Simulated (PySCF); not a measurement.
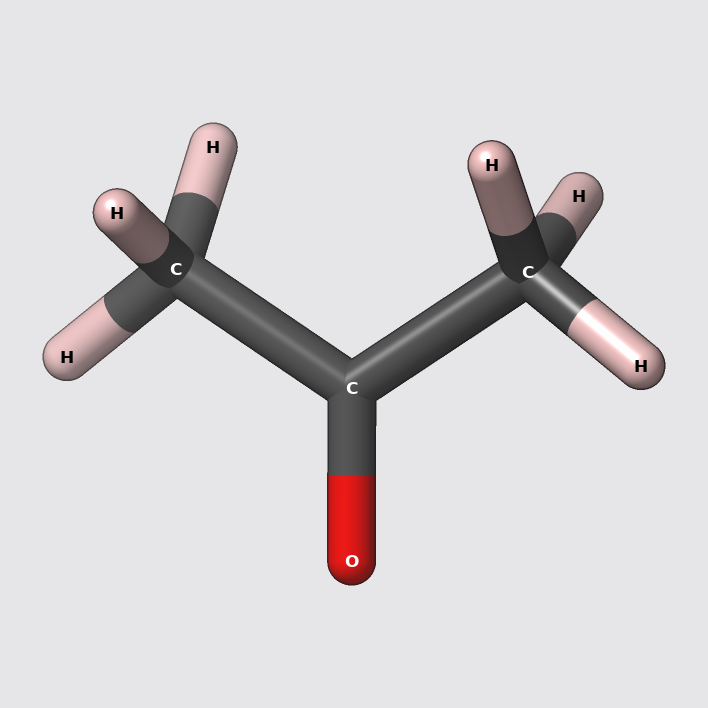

Stick drawing of a structure. Every bond is drawn as one stick, whatever its order.

The geometry was computed by an optimisation with GFN2-xTB. No frequency run is at hand to confirm it as a minimum.

Count the atoms of each element.

C3H6O, 10 atoms: 3 carbon, 6 hydrogen and 1 oxygen.

Name some functional groups or characteristic bonds that it holds.

Among them: ketone.

How many bonds of each kind are drawn?

6 C–H, 2 C–C, 1 C–O.

Give a SMILES string for it.

CC(C)=O

Does it have rings?

It has no ring.

The parts below concern this one geometry. Atoms keep their numbers from picture to picture.

Geometry

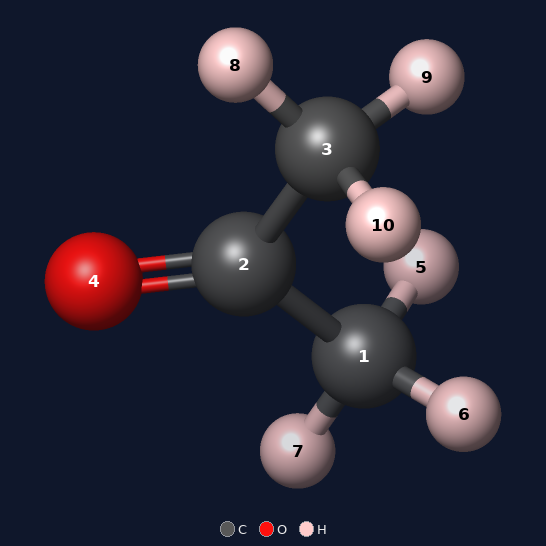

The atoms are numbered. No frequency run is at hand to confirm it as a minimum.

Estimate the angles C2–C1–H5, C2–C1–H6, C2–C1–H7, C1–C2–C3, C1–C2–O4, C3–C2–O4, C2–C3–H8, C2–C3–H9, C2–C3–H10.

```tsv
angle	degrees
C2–C1–H5	109.0
C2–C1–H6	110.4
C2–C1–H7	110.3
C1–C2–C3	114.3
C1–C2–O4	122.9
C3–C2–O4	122.8
C2–C3–H8	110.3
C2–C3–H9	110.8
C2–C3–H10	108.7
```

Electronic properties

No frequency run is at hand to confirm it as a minimum. Method: B3LYP/pcJ-1, gas phase (PySCF 2.14.0).

Give the dipole moment at this level.

2.96 D.

Estimate the LUMO energy (Kohn–Sham orbital).

−0.54 eV.

What is the HOMO energy (Kohn–Sham orbital)?

−6.96 eV.

NMR shielding

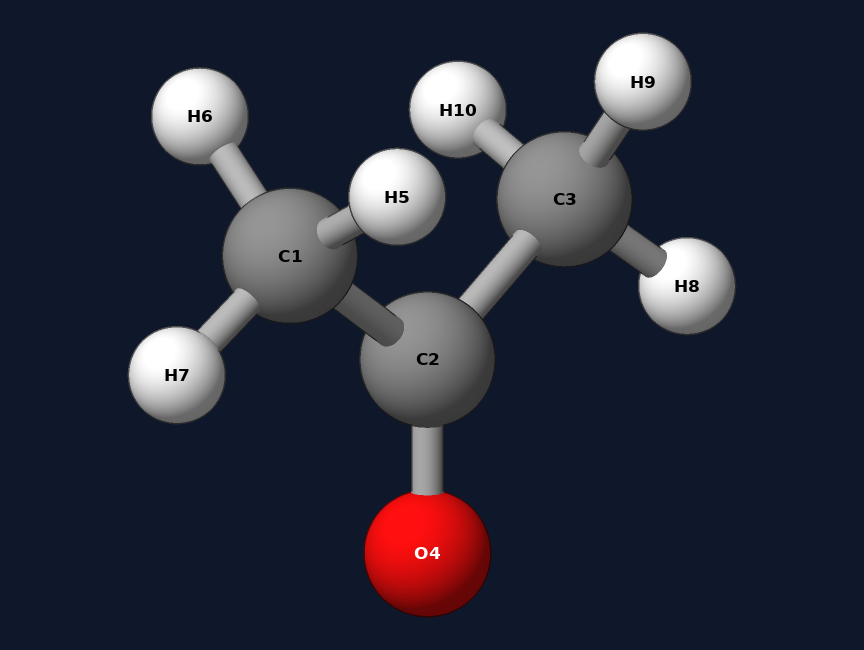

No frequency run is at hand to confirm it as a minimum. Properties computed with GIAO PBE0/pcSseg-1 NMR shielding, non-relativistic, gas phase (PySCF 2.14.0). Principal shieldings σ11 ≤ σ22 ≤ σ33, span Ω = σ33 − σ11, skew κ = 3(σiso − σ22)/Ω.

Which C atom has the most anisotropic shielding?

C2, with a span of 211 ppm.

Give the shielding tensors of the C atoms.

| atom | σ11 | σ22 | σ33 | σiso | Ω | κ |
| --- | --- | --- | --- | --- | --- | --- |
| C1 | 134.2 | 137.3 | 192.1 | 154.5 | 57.9 | 0.90 |
| C2 | −108.1 | −58.7 | 103.3 | −21.2 | 211.4 | 0.53 |
| C3 | 135.6 | 137.6 | 192.0 | 155.1 | 56.4 | 0.93 |

Shieldings and span in ppm.

Bond orders

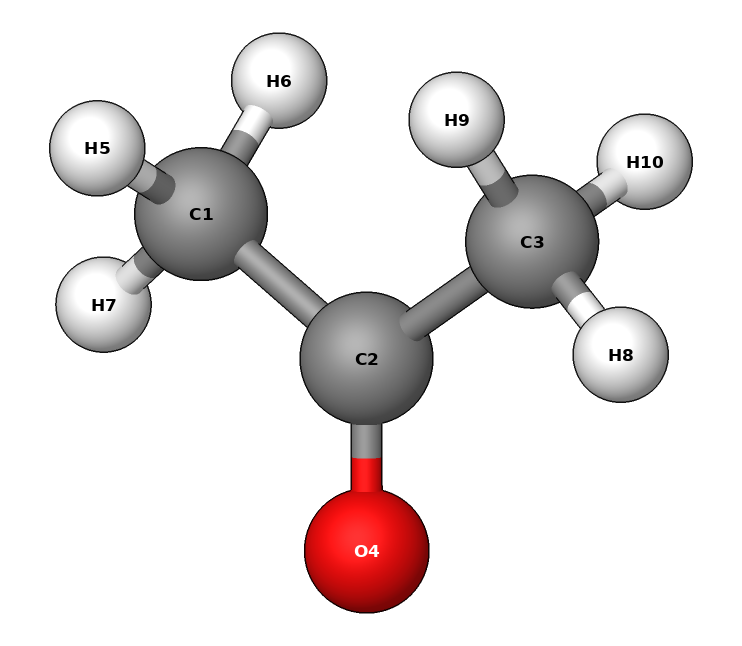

Every bond is drawn as one stick. No frequency run is at hand to confirm it as a minimum. Level of theory: PBE0/pcSseg-1 (PySCF 2.14.0).

List the Mayer bond orders of C1–C2, C1–H5, C1–H6, C1–H7, C2–C3, C2–O4, C3–H8, C3–H9, C3–H10. Atoms whose distances differ by more than 0.02 Å in this geometry are listed apart.

```json
{"bond": "C1–C2", "Mayer order": "1.00", "length (Å)": "1.509"}
{"bond": "C1–H5", "Mayer order": "0.94", "length (Å)": "1.089"}
{"bond": "C1–H6", "Mayer order": "0.95", "length (Å)": "1.087"}
{"bond": "C1–H7", "Mayer order": "0.96", "length (Å)": "1.087"}
{"bond": "C2–C3", "Mayer order": "0.99", "length (Å)": "1.509"}
{"bond": "C2–O4", "Mayer order": "2.04", "length (Å)": "1.204"}
{"bond": "C3–H8", "Mayer order": "0.96", "length (Å)": "1.087"}
{"bond": "C3–H9", "Mayer order": "0.95", "length (Å)": "1.087"}
{"bond": "C3–H10", "Mayer order": "0.94", "length (Å)": "1.089"}
```

Wall time of the runs with 10 atoms in the input: PBE0/pcSseg-1 NMR shielding, 11 s; B3LYP/pcJ-1 indirect spin-spin coupling, 16 s. They ran on one thread (processor not recorded). The times give a sense of scale, and aren't a controlled comparison.
